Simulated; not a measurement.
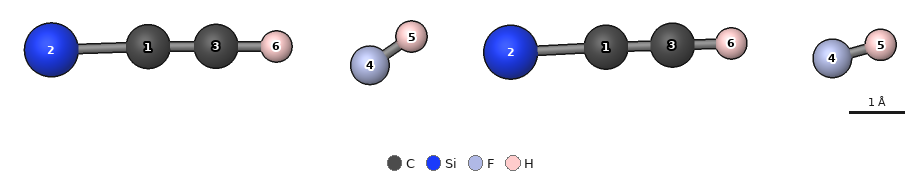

Two geometries of C2H2FSi (charge +1), drawn at one scale. One is the start of a relaxation, the other its converged end. A ball-and-stick model, seen at a tilt.

Computed with RKS PBE0-D4/def2-TZVP. Settings: force threshold 0.005 eV/Å; at most 200 steps.

Q: Which geometry has the lower energy?

A: The right one is the relaxed one. Over 7 geometry steps the energy falls by 1.62 kcal/mol. Largest force component: 0.99 eV/Å at the start, 0.0032 eV/Å at the end. H5 moves most after the best rigid fit: 0.23 Å. By element the largest moves are H 0.23 Å, F 0.14 Å, C 0.07 Å, Si 0.04 Å. Some distances before and after: C3–H6 1.111 → 1.082 Å, C1–C3 1.247 → 1.222 Å, C1–Si2 1.781 → 1.756 Å, F4–H5 0.939 → 0.925 Å.

Time and hardware: a run of the PBE0-D4/def2-TZVP calculation behind this (6 atoms in its input) took 17 s (wall time) on 2 threads of Arm Neoverse V2. The host was shared, so the time is rough. The program was a development build.
